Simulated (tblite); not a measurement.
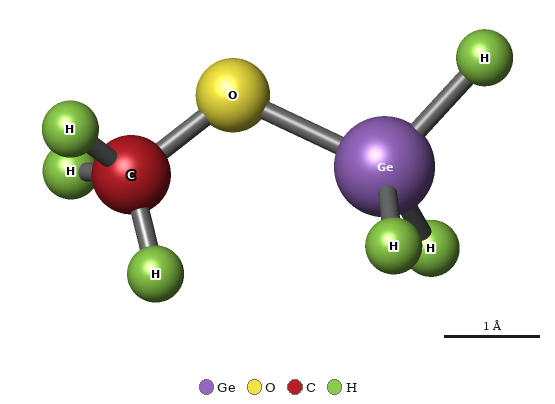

Figure 1. The structure as given in the input (ball-and-stick view, seen at a tilt). Sticks mark near contacts.

# Run report: CH6GeO, geometry relaxation

CH6GeO, computed with GFN2-xTB geometry optimisation, gas phase (tblite 0.8.0).

### The program's output
```
step      E/eV     max force
  0    -304.22732    2.301
  1    -304.36464    1.033
  2    -304.42349    0.666
  3    -304.45353    0.634
  4    -304.46964    0.417
  5    -304.47777    0.267
  6    -304.48233    0.207
  7    -304.48961    0.245
  8    -304.49473    0.249
  9    -304.49783    0.209
 10    -304.49923    0.128
 11    -304.50022    0.133
 12    -304.50159    0.186
 13    -304.50320    0.158
 14    -304.50451    0.120
 15    -304.50548    0.116
 16    -304.50660    0.149
 17    -304.50794    0.192
 18    -304.50912    0.150
 19    -304.50993    0.077
 20    -304.51054    0.075
 21    -304.51131    0.106
 22    -304.51246    0.162
 23    -304.51377    0.155
 24    -304.51479    0.088
 25    -304.51541    0.072
 26    -304.51590    0.069
 27    -304.51644    0.079
 28    -304.51694    0.071
 29    -304.51725    0.045
 30    -304.51742    0.041
 31    -304.51758    0.035
 32    -304.51776    0.038
 33    -304.51792    0.040
 34    -304.51805    0.034
 35    -304.51815    0.027
 36    -304.51826    0.036
 37    -304.51839    0.041
 38    -304.51856    0.047
 39    -304.51881    0.062
 40    -304.51919    0.072
 41    -304.51979    0.097
 42    -304.52058    0.116
 43    -304.52142    0.098
 44    -304.52210    0.071
 45    -304.52241    0.041
 46    -304.52256    0.025
 47    -304.52265    0.026
 48    -304.52271    0.030
 49    -304.52278    0.022
 50    -304.52289    0.024
 51    -304.52306    0.046
 52    -304.52345    0.079
 53    -304.52422    0.116
 54    -304.52543    0.143
 55    -304.52666    0.112
 56    -304.52806    0.107
 57    -304.52942    0.122
 58    -304.52704    0.376
 59    -304.53249    0.238
 60    -304.53379    0.101
 61    -304.53523    0.085
 62    -304.53642    0.122
 63    -304.53747    0.129
 64    -304.53973    0.126
 65    -304.54204    0.097
 66    -304.54340    0.167
 67    -304.54307    0.259
 68    -304.54501    0.074
 69    -304.54522    0.050
 70    -304.54539    0.041
 71    -304.54552    0.022
 72    -304.54561    0.029
 73    -304.54566    0.020
 74    -304.54569    0.017
 75    -304.54573    0.013
 76    -304.54576    0.017
 77    -304.54578    0.019
 78    -304.54581    0.013
 79    -304.54582    0.007
```

### Trajectory as extended XYZ (Å, eV, eV/Å), 28 frames, from step=0 to step=79
```
9
Properties=species:S:1:pos:R:3:forces:R:3 step=0 energy=-304.22732
Ge    1.2767    0.1150    0.1940    1.2710  -0.4300   0.5780
O    -0.3688   -0.2107    0.8033    1.9190   0.2450   0.3240
C    -1.3639   -0.1081   -0.1302   -2.2100  -0.5460  -0.3320
H     1.5983    1.5852    0.0057   -0.3110  -0.0340  -0.0660
H     2.2955   -0.4037    1.2610   -0.7180   0.1780  -0.3540
H     1.6230   -0.6269   -1.1198   -0.4230   0.2100   0.3320
H    -1.8790   -1.1096   -0.1329    0.2610   0.6730  -0.4830
H    -2.1453    0.6028    0.2535    0.6310  -0.2020  -0.5840
H    -1.0237    0.1580   -1.1563   -0.4190  -0.0940   0.5870
9
Properties=species:S:1:pos:R:3:forces:R:3 step=3 energy=-304.45353
Ge    1.3424    0.1001    0.2142    0.0260   0.2130  -0.2770
O    -0.3040   -0.1970    0.7876    0.0240   0.0270  -0.3620
C    -1.4040   -0.1247   -0.1273    0.5640   0.0040   0.2900
H     1.5794    1.5794    0.0021   -0.1240  -0.0770  -0.0290
H     2.2594   -0.3986    1.2510    0.0080  -0.1750   0.3700
H     1.5976   -0.6143   -1.0988   -0.1650   0.0580   0.1060
H    -1.8782   -1.0984   -0.1580   -0.1080  -0.2110  -0.0740
H    -2.1252    0.6044    0.2305   -0.0080   0.1560   0.0500
H    -1.0547    0.1511   -1.1230   -0.2170   0.0040  -0.0740
9
Properties=species:S:1:pos:R:3:forces:R:3 step=6 energy=-304.48233
Ge    1.3629    0.1105    0.2042    0.0230  -0.0160   0.0860
O    -0.2793   -0.1934    0.7620    0.0540  -0.0730   0.0280
C    -1.3860   -0.1294   -0.1139   -0.1270   0.0100  -0.1640
H     1.5654    1.5770   -0.0023   -0.0090   0.1490  -0.0500
H     2.2472   -0.4107    1.2775   -0.1060  -0.0440   0.1300
H     1.5785   -0.6087   -1.0901   -0.0200  -0.0480  -0.1240
H    -1.8814   -1.1055   -0.1669    0.0990   0.0710   0.1100
H    -2.1144    0.6124    0.2303    0.1480  -0.0560   0.1280
H    -1.0801    0.1496   -1.1226   -0.0620   0.0070  -0.1440
9
Properties=species:S:1:pos:R:3:forces:R:3 step=9 energy=-304.49783
Ge    1.3778    0.1172    0.2053    0.0580  -0.0750   0.0390
O    -0.2616   -0.2031    0.7420   -0.0430  -0.0400  -0.0600
C    -1.3795   -0.1292   -0.1246    0.0000   0.0160  -0.0160
H     1.5548    1.5965   -0.0130    0.0390  -0.0070  -0.0010
H     2.2223   -0.4262    1.3185   -0.1650   0.0820  -0.0980
H     1.5633   -0.6108   -1.1015    0.0680   0.0350   0.0150
H    -1.8707   -1.1041   -0.1551    0.0030   0.0000   0.0450
H    -2.0866    0.6119    0.2528    0.0220   0.0030   0.0600
H    -1.1071    0.1498   -1.1462    0.0180  -0.0140   0.0150
9
Properties=species:S:1:pos:R:3:forces:R:3 step=12 energy=-304.50159
Ge    1.3819    0.1141    0.2049   -0.1040   0.0910  -0.1250
O    -0.2599   -0.2104    0.7323    0.0660  -0.0210  -0.0120
C    -1.3796   -0.1282   -0.1279   -0.0020  -0.0210   0.0480
H     1.5581    1.5975   -0.0149    0.0320  -0.0640   0.0090
H     2.1996   -0.4214    1.3194   -0.0110  -0.0130   0.0760
H     1.5703   -0.6071   -1.1025    0.0840   0.0160  -0.0040
H    -1.8690   -1.1035   -0.1473   -0.0480  -0.0050  -0.0090
H    -2.0785    0.6125    0.2646   -0.0040   0.0190  -0.0010
H    -1.1102    0.1485   -1.1504   -0.0120  -0.0020   0.0180
9
Properties=species:S:1:pos:R:3:forces:R:3 step=15 energy=-304.50548
Ge    1.3784    0.1192    0.1914    0.0450  -0.0190   0.0320
O    -0.2502   -0.2235    0.7164   -0.0150  -0.0150   0.0300
C    -1.3800   -0.1298   -0.1258   -0.0350  -0.0210   0.0160
H     1.5670    1.5929   -0.0169    0.0170   0.0740  -0.0200
H     2.1650   -0.4154    1.3294    0.0260  -0.0090   0.0380
H     1.5923   -0.6002   -1.1059    0.0840  -0.0220  -0.0770
H    -1.8743   -1.1031   -0.1385   -0.0630   0.0180  -0.0240
H    -2.0673    0.6158    0.2798   -0.0010   0.0000  -0.0360
H    -1.1181    0.1460   -1.1516   -0.0570  -0.0060   0.0410
9
Properties=species:S:1:pos:R:3:forces:R:3 step=18 energy=-304.50912
Ge    1.3812    0.1217    0.1818    0.1120  -0.0790   0.0620
O    -0.2446   -0.2377    0.7072   -0.0560  -0.0110  -0.0450
C    -1.3856   -0.1348   -0.1195    0.0000   0.0200  -0.0210
H     1.5786    1.5993   -0.0217   -0.0180   0.0250  -0.0150
H     2.1412   -0.4117    1.3450    0.0240   0.0180  -0.0460
H     1.6292   -0.5968   -1.1206    0.0370   0.0300   0.0400
H    -1.8927   -1.1006   -0.1353   -0.0420  -0.0090   0.0260
H    -2.0602    0.6198    0.2868   -0.0360   0.0140   0.0330
H    -1.1344    0.1427   -1.1454   -0.0210  -0.0080  -0.0330
9
Properties=species:S:1:pos:R:3:forces:R:3 step=21 energy=-304.51131
Ge    1.3928    0.1174    0.1811   -0.0800   0.0640  -0.0260
O    -0.2435   -0.2478    0.6951    0.0510  -0.0010  -0.0500
C    -1.3916   -0.1358   -0.1189   -0.0320   0.0070  -0.0190
H     1.5825    1.6035   -0.0262   -0.0250  -0.0770   0.0120
H     2.1314   -0.4090    1.3523    0.0830  -0.0240   0.0300
H     1.6564   -0.5909   -1.1238    0.0340   0.0120   0.0500
H    -1.9083   -1.0986   -0.1297   -0.0050   0.0310   0.0260
H    -2.0588    0.6233    0.2954    0.0020  -0.0090   0.0120
H    -1.1480    0.1398   -1.1469   -0.0290  -0.0040  -0.0350
9
Properties=species:S:1:pos:R:3:forces:R:3 step=24 energy=-304.51479
Ge    1.4027    0.1165    0.1802   -0.0840   0.0250   0.0090
O    -0.2380   -0.2655    0.6630    0.0140  -0.0020   0.0050
C    -1.4057   -0.1347   -0.1223    0.0150  -0.0140   0.0030
H     1.5839    1.5983   -0.0315   -0.0220  -0.0020   0.0350
H     2.1311   -0.4066    1.3644    0.0200   0.0010  -0.0210
H     1.7120   -0.5780   -1.1179    0.0280  -0.0410   0.0020
H    -1.9376   -1.0900   -0.1140    0.0320   0.0270  -0.0060
H    -2.0575    0.6285    0.3130    0.0740   0.0000  -0.0410
H    -1.1782    0.1336   -1.1567   -0.0790   0.0050   0.0130
9
Properties=species:S:1:pos:R:3:forces:R:3 step=27 energy=-304.51644
Ge    1.4001    0.1179    0.1806    0.0660  -0.0410  -0.0120
O    -0.2347   -0.2737    0.6498   -0.0370  -0.0220   0.0190
C    -1.4086   -0.1354   -0.1236    0.0120   0.0050   0.0000
H     1.5804    1.5971   -0.0293   -0.0250   0.0400   0.0300
H     2.1331   -0.4055    1.3666   -0.0240   0.0240  -0.0540
H     1.7374   -0.5776   -1.1136    0.0030  -0.0200   0.0260
H    -1.9460   -1.0849   -0.1077   -0.0030  -0.0370   0.0020
H    -2.0479    0.6322    0.3166    0.0150   0.0470   0.0060
H    -1.2009    0.1318   -1.1611   -0.0070   0.0030  -0.0190
9
Properties=species:S:1:pos:R:3:forces:R:3 step=30 energy=-304.51742
Ge    1.4043    0.1164    0.1773   -0.0040   0.0210  -0.0240
O    -0.2327   -0.2850    0.6376    0.0160  -0.0120  -0.0180
C    -1.4121   -0.1360   -0.1245   -0.0170   0.0020   0.0010
H     1.5758    1.5997   -0.0246   -0.0270   0.0070   0.0210
H     2.1273   -0.4016    1.3659    0.0120  -0.0040   0.0110
H     1.7628   -0.5784   -1.1087   -0.0020  -0.0220  -0.0070
H    -1.9548   -1.0833   -0.1009   -0.0130   0.0070   0.0070
H    -2.0365    0.6404    0.3226   -0.0050   0.0130   0.0050
H    -1.2213    0.1297   -1.1664    0.0390  -0.0110   0.0050
9
Properties=species:S:1:pos:R:3:forces:R:3 step=33 energy=-304.51792
Ge    1.4055    0.1175    0.1738   -0.0220  -0.0040   0.0250
O    -0.2320   -0.2898    0.6332    0.0130  -0.0050  -0.0090
C    -1.4145   -0.1354   -0.1248    0.0250  -0.0010   0.0010
H     1.5681    1.6026   -0.0180   -0.0180   0.0030  -0.0010
H     2.1303   -0.4002    1.3632   -0.0010   0.0030   0.0000
H     1.7685   -0.5838   -1.1069   -0.0020   0.0000  -0.0190
H    -1.9590   -1.0823   -0.0983   -0.0150   0.0370   0.0040
H    -2.0341    0.6458    0.3232    0.0150  -0.0200  -0.0130
H    -1.2202    0.1275   -1.1671    0.0060  -0.0120   0.0130
9
Properties=species:S:1:pos:R:3:forces:R:3 step=36 energy=-304.51826
Ge    1.4053    0.1180    0.1732    0.0180  -0.0140  -0.0070
O    -0.2290   -0.2955    0.6278   -0.0130  -0.0200   0.0270
C    -1.4130   -0.1352   -0.1251    0.0090  -0.0020  -0.0010
H     1.5595    1.6054   -0.0138   -0.0100  -0.0120  -0.0110
H     2.1305   -0.3993    1.3633   -0.0040   0.0060  -0.0040
H     1.7730   -0.5868   -1.1077   -0.0070   0.0330   0.0100
H    -1.9643   -1.0771   -0.0951   -0.0140   0.0020   0.0030
H    -2.0284    0.6481    0.3234    0.0140   0.0100  -0.0040
H    -1.2209    0.1243   -1.1677    0.0070  -0.0020  -0.0130
9
Properties=species:S:1:pos:R:3:forces:R:3 step=39 energy=-304.51881
Ge    1.4073    0.1159    0.1712   -0.0260   0.0200  -0.0060
O    -0.2255   -0.3124    0.6213    0.0020  -0.0220   0.0130
C    -1.4100   -0.1358   -0.1256   -0.0420  -0.0100   0.0010
H     1.5441    1.6060   -0.0104   -0.0030  -0.0190  -0.0150
H     2.1271   -0.3951    1.3637    0.0260  -0.0120   0.0250
H     1.7862   -0.5823   -1.1082   -0.0040   0.0250  -0.0070
H    -1.9798   -1.0661   -0.0872    0.0100  -0.0340  -0.0100
H    -2.0143    0.6544    0.3245    0.0230   0.0570  -0.0020
H    -1.2224    0.1172   -1.1709    0.0140  -0.0050   0.0000
9
Properties=species:S:1:pos:R:3:forces:R:3 step=42 energy=-304.52058
Ge    1.4022    0.1107    0.1711   -0.0750   0.0040   0.0890
O    -0.2241   -0.3614    0.6224   -0.0080   0.0090  -0.0880
C    -1.4025   -0.1385   -0.1264   -0.0310   0.0060   0.0180
H     1.4887    1.6027   -0.0008    0.0090   0.0140  -0.0160
H     2.1411   -0.3863    1.3586    0.0200  -0.0130   0.0140
H     1.7981   -0.5650   -1.1105   -0.0040  -0.0030  -0.0490
H    -2.0165   -1.0406   -0.0728    0.0500  -0.0130  -0.0220
H    -1.9700    0.6855    0.3132    0.0400   0.0390  -0.0130
H    -1.2041    0.0949   -1.1766   -0.0020  -0.0440   0.0650
9
Properties=species:S:1:pos:R:3:forces:R:3 step=45 energy=-304.52241
Ge    1.3938    0.1075    0.1788    0.0170  -0.0140  -0.0020
O    -0.2222   -0.4004    0.6142   -0.0310  -0.0010  -0.0260
C    -1.3978   -0.1399   -0.1262    0.0100   0.0090   0.0090
H     1.4439    1.6014    0.0037    0.0170   0.0130   0.0110
H     2.1515   -0.3828    1.3599   -0.0100   0.0010  -0.0140
H     1.8019   -0.5490   -1.1151   -0.0120   0.0170   0.0140
H    -2.0379   -1.0226   -0.0630    0.0100   0.0230   0.0110
H    -1.9260    0.7148    0.3045    0.0030  -0.0180  -0.0100
H    -1.1944    0.0730   -1.1785   -0.0050  -0.0300   0.0080
9
Properties=species:S:1:pos:R:3:forces:R:3 step=48 energy=-304.52271
Ge    1.3946    0.1061    0.1780   -0.0060   0.0200  -0.0100
O    -0.2197   -0.4194    0.5991    0.0220  -0.0040   0.0200
C    -1.3975   -0.1401   -0.1268   -0.0090  -0.0100  -0.0140
H     1.4314    1.6017    0.0070    0.0160   0.0020   0.0170
H     2.1465   -0.3798    1.3624    0.0060  -0.0120   0.0060
H     1.8183   -0.5406   -1.1137   -0.0040   0.0040  -0.0070
H    -2.0507   -1.0111   -0.0525   -0.0140  -0.0080   0.0170
H    -1.9072    0.7233    0.3069   -0.0060   0.0130  -0.0140
H    -1.2029    0.0618   -1.1822   -0.0050  -0.0060  -0.0140
9
Properties=species:S:1:pos:R:3:forces:R:3 step=51 energy=-304.52306
Ge    1.3927    0.1066    0.1773    0.0050  -0.0130   0.0430
O    -0.2179   -0.4412    0.5912   -0.0030   0.0300  -0.0240
C    -1.3967   -0.1422   -0.1282    0.0120   0.0020   0.0040
H     1.4154    1.6027    0.0163    0.0100   0.0090   0.0150
H     2.1501   -0.3786    1.3614   -0.0120  -0.0010  -0.0190
H     1.8298   -0.5304   -1.1134   -0.0070   0.0030  -0.0230
H    -2.0676   -0.9976   -0.0390   -0.0120  -0.0220   0.0150
H    -1.8854    0.7361    0.3001    0.0030   0.0100  -0.0090
H    -1.2076    0.0464   -1.1874    0.0030  -0.0190  -0.0030
9
Properties=species:S:1:pos:R:3:forces:R:3 step=54 energy=-304.52543
Ge    1.3864    0.1191    0.1850    0.0630  -0.1100   0.0650
O    -0.2133   -0.4848    0.5678   -0.0490   0.1060  -0.0380
C    -1.3942   -0.1555   -0.1367    0.0290   0.0460   0.0090
H     1.4061    1.6196    0.0759   -0.0330   0.0080   0.0160
H     2.1629   -0.3957    1.3492   -0.0560   0.0130  -0.0560
H     1.8223   -0.4812   -1.1227    0.0180   0.0310  -0.0360
H    -2.1108   -0.9611    0.0274    0.0110  -0.0200  -0.0140
H    -1.8202    0.7762    0.2431    0.0020   0.0160   0.0320
H    -1.2263   -0.0347   -1.2106    0.0150  -0.0890   0.0220
9
Properties=species:S:1:pos:R:3:forces:R:3 step=57 energy=-304.52942
Ge    1.3869    0.1286    0.1966   -0.0090   0.0310  -0.1090
O    -0.2157   -0.4675    0.5686    0.0240   0.0570   0.1060
C    -1.3952   -0.1660   -0.1425    0.0060   0.0300  -0.0090
H     1.4503    1.6365    0.1366   -0.0660  -0.0560   0.0200
H     2.1645   -0.4259    1.3297    0.0060  -0.0640   0.0430
H     1.7736   -0.4286   -1.1450    0.0610   0.0240  -0.0220
H    -2.1219   -0.9500    0.0795    0.0240   0.0160  -0.0200
H    -1.8016    0.7959    0.1754   -0.0340   0.0410   0.0380
H    -1.2280   -0.1210   -1.2206   -0.0120  -0.0780  -0.0460
9
Properties=species:S:1:pos:R:3:forces:R:3 step=60 energy=-304.53379
Ge    1.3867    0.1313    0.1978   -0.0340   0.0760  -0.0570
O    -0.2226   -0.4303    0.5964    0.0410   0.0130   0.0750
C    -1.3933   -0.1671   -0.1437   -0.0260  -0.0260   0.0000
H     1.4745    1.6378    0.1734   -0.0540  -0.0330   0.0000
H     2.1737   -0.4499    1.3113    0.0030  -0.0770   0.0310
H     1.7353   -0.3989   -1.1642    0.0550   0.0000  -0.0210
H    -2.1188   -0.9485    0.0962    0.0400   0.0370   0.0110
H    -1.8124    0.8032    0.1317   -0.0160   0.0200  -0.0130
H    -1.2104   -0.1757   -1.2207   -0.0100  -0.0100  -0.0260
9
Properties=species:S:1:pos:R:3:forces:R:3 step=63 energy=-304.53747
Ge    1.3835    0.1378    0.1939    0.0330  -0.0590   0.0900
O    -0.2202   -0.4413    0.5966   -0.0330   0.0170  -0.0520
C    -1.3906   -0.1714   -0.1467   -0.0380   0.0150  -0.0100
H     1.4504    1.6395    0.2214   -0.0370   0.0370  -0.0250
H     2.1801   -0.4721    1.2949   -0.0460  -0.0210  -0.0510
H     1.7483   -0.3592   -1.1774    0.0170   0.0150  -0.0100
H    -2.1442   -0.9114    0.1374    0.0770   0.0460   0.0340
H    -1.7729    0.8295    0.0856    0.0340  -0.0950  -0.0790
H    -1.2216   -0.2494   -1.2273   -0.0070   0.0460   0.1040
9
Properties=species:S:1:pos:R:3:forces:R:3 step=66 energy=-304.54340
Ge    1.3810    0.1464    0.2048    0.0220  -0.0120  -0.0460
O    -0.2127   -0.4777    0.5721   -0.0040  -0.0180  -0.0500
C    -1.3837   -0.1831   -0.1572   -0.0680   0.0020  -0.0160
H     1.3923    1.6497    0.3150    0.0030  -0.0320  -0.0080
H     2.1803   -0.5303    1.2592   -0.0080   0.0050   0.0020
H     1.7715   -0.2572   -1.1971   -0.0160   0.0330   0.0630
H    -2.1837   -0.8135    0.2435    0.0810   0.0620  -0.0250
H    -1.6659    0.8693   -0.0349    0.0000  -0.1050  -0.0740
H    -1.2662   -0.4016   -1.2271   -0.0100   0.0640   0.1540
9
Properties=species:S:1:pos:R:3:forces:R:3 step=69 energy=-304.54522
Ge    1.3813    0.1489    0.2054    0.0290  -0.0060  -0.0200
O    -0.2108   -0.4813    0.5606    0.0260  -0.0260  -0.0040
C    -1.3868   -0.1863   -0.1581    0.0150   0.0180  -0.0370
H     1.3930    1.6499    0.3320   -0.0020  -0.0190   0.0030
H     2.1758   -0.5450    1.2515   -0.0050   0.0110   0.0100
H     1.7826   -0.2324   -1.1959   -0.0090   0.0120   0.0120
H    -2.1859   -0.7932    0.2685   -0.0180  -0.0080   0.0060
H    -1.6519    0.8697   -0.0646   -0.0290   0.0080  -0.0190
H    -1.2845   -0.4283   -1.2210   -0.0070   0.0100   0.0490
9
Properties=species:S:1:pos:R:3:forces:R:3 step=72 energy=-304.54561
Ge    1.3846    0.1494    0.2042    0.0020   0.0010   0.0060
O    -0.2072   -0.4887    0.5488    0.0020  -0.0040   0.0000
C    -1.3887   -0.1877   -0.1592   -0.0040  -0.0030   0.0080
H     1.3913    1.6490    0.3434   -0.0040  -0.0140   0.0100
H     2.1709   -0.5531    1.2502    0.0030   0.0120   0.0080
H     1.7965   -0.2137   -1.1965   -0.0030  -0.0050  -0.0150
H    -2.1925   -0.7772    0.2866    0.0250   0.0120  -0.0080
H    -1.6417    0.8728   -0.0823   -0.0100   0.0050  -0.0040
H    -1.3004   -0.4490   -1.2169   -0.0120  -0.0010  -0.0040
9
Properties=species:S:1:pos:R:3:forces:R:3 step=75 energy=-304.54573
Ge    1.3864    0.1496    0.2044   -0.0020  -0.0090  -0.0040
O    -0.2051   -0.4911    0.5433   -0.0100   0.0010  -0.0010
C    -1.3887   -0.1872   -0.1600   -0.0020  -0.0010  -0.0090
H     1.3876    1.6477    0.3499    0.0010  -0.0020   0.0060
H     2.1713   -0.5549    1.2501    0.0030   0.0100   0.0070
H     1.8010   -0.2101   -1.1967    0.0000   0.0010  -0.0090
H    -2.1916   -0.7711    0.2926    0.0000   0.0010   0.0090
H    -1.6387    0.8748   -0.0887    0.0060  -0.0050   0.0020
H    -1.3094   -0.4558   -1.2168    0.0030   0.0050  -0.0010
9
Properties=species:S:1:pos:R:3:forces:R:3 step=78 energy=-304.54581
Ge    1.3860    0.1476    0.2041   -0.0030  -0.0060  -0.0110
O    -0.2043   -0.4999    0.5378    0.0040   0.0080   0.0000
C    -1.3881   -0.1870   -0.1611   -0.0100  -0.0040   0.0030
H     1.3791    1.6457    0.3512    0.0000  -0.0030   0.0020
H     2.1717   -0.5506    1.2533    0.0040   0.0020   0.0050
H     1.8064   -0.2099   -1.1967   -0.0010   0.0040   0.0040
H    -2.1927   -0.7655    0.2956   -0.0010   0.0000  -0.0030
H    -1.6309    0.8766   -0.0873    0.0080  -0.0050  -0.0030
H    -1.3145   -0.4551   -1.2185    0.0000   0.0040   0.0030
9
Properties=species:S:1:pos:R:3:forces:R:3 step=79 energy=-304.54582
Ge    1.3858    0.1469    0.2038   -0.0010   0.0000  -0.0040
O    -0.2043   -0.5008    0.5372    0.0040   0.0060  -0.0010
C    -1.3882   -0.1871   -0.1613   -0.0050  -0.0020   0.0050
H     1.3783    1.6451    0.3516    0.0000  -0.0040   0.0020
H     2.1719   -0.5500    1.2539    0.0010   0.0010   0.0010
H     1.8071   -0.2089   -1.1970   -0.0010   0.0010   0.0020
H    -2.1931   -0.7646    0.2963   -0.0020   0.0000  -0.0040
H    -1.6296    0.8767   -0.0877    0.0050  -0.0030  -0.0020
H    -1.3152   -0.4554   -1.2186   -0.0010   0.0020   0.0020
```

This output came from the following input.

### Input
```
{"job": {"kind": "relax", "xc": "GFN2-xTB", "basis": "xTB"}, "charge": 0, "multiplicity": 1}
Ge     1.276657     0.114957     0.194019
O     -0.368798    -0.210663     0.803345
C     -1.363919    -0.108132    -0.130186
H      1.598335     1.585160     0.005663
H      2.295536    -0.403688     1.260981
H      1.622996    -0.626898    -1.119810
H     -1.879033    -1.109615    -0.132893
H     -2.145325     0.602828     0.253509
H     -1.023680     0.157979    -1.156346
```

The first line tells a small driver script what to run in tblite; the rest is the geometry in Å.

Launched with:
```bash
OMP_NUM_THREADS=1 python <driver script> task.json out
```

### Key numbers

```tsv
quantity	value
outcome	converged
total energy	−304.5458 eV
hardware	1 CPU thread, shared host
wall time	0.97 s
peak memory	0.18 GiB
```

Hardware: one thread of Arm Neoverse N1. The machine was shared with other jobs.
